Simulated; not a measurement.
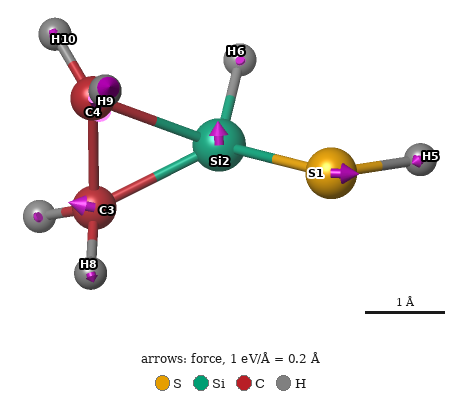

Starting geometry of C₂H₆SSi (coarse preliminary run) with the computed forces as purple arrows. Style: ball-and-stick. Shown at a tilt.

The start comes from a force field.

Theory: RKS PBE-D4/def2-SVP.

Input
```yaml
crystal:
  periodic: [false, false, false]
  atoms:
    - {symbol: S, position_ang: [-0.918900, 1.021300, -1.828500]}
    - {symbol: Si, position_ang: [-0.800300, 0.181100, 0.075900]}
    - {symbol: C, position_ang: [0.355600, -1.189200, 0.196300]}
    - {symbol: C, position_ang: [1.133500, 0.119900, 0.465800]}
    - {symbol: H, position_ang: [-2.216800, 1.515500, -1.717900]}
    - {symbol: H, position_ang: [-1.401900, 0.918700, 1.218800]}
    - {symbol: H, position_ang: [0.276000, -1.863600, 1.050600]}
    - {symbol: H, position_ang: [0.666600, -1.694800, -0.716600]}
    - {symbol: H, position_ang: [1.696600, 0.553400, -0.253300]}
    - {symbol: H, position_ang: [1.292600, 0.386600, 1.511900]}
basis:
  gaussian: {orbitals: def2-SVP}
hamiltonian: {xc: pbe, dispersion: d4}
relax: {f_tol: 0.03, max_steps: 200}
```

Command:
```bash
dft run in.yaml --threads 2 --pin off --events-out ev --progress --plain --max-ram 4352MiB
```

### What follows when this structure is relaxed?

It isn't relaxed: the largest force vector, on C4, is 4.89 eV/Å. The final displacements have little in common with the starting forces (cosine between the two patterns 0.21). The atom that moves furthest after the best rigid fit is H5 (0.78 Å). By element the largest moves are H 0.78 Å, S 0.53 Å, Si 0.39 Å, C 0.11 Å. Near-neighbour distances that change, for instance: Si2–C4 1.974 → 1.871 Å, C4–H9 1.011 → 1.103 Å, Si2–C3 1.797 → 1.874 Å, S1–Si2 2.085 → 2.146 Å. Among the angles between lasting bonds that change: C4–Si2–H6 105.1° → 118.8°, S1–Si2–C4 104.4° → 116.1°, Si2–C4–H10 108.9° → 118.9°. The energy falls by 0.800 eV in 8 accepted moves (10 points after the start). Largest force component: 3.8 eV/Å at the start, 0.017 eV/Å at the end. The line search rejected the trial steps at points 4, 8 of the run, counted from 0.

Cost: the run behind this (10 atoms in its input) took 19 s of wall time on 2 threads of Intel Xeon at 2.6 GHz. The host was shared with other jobs. The program was a development build.
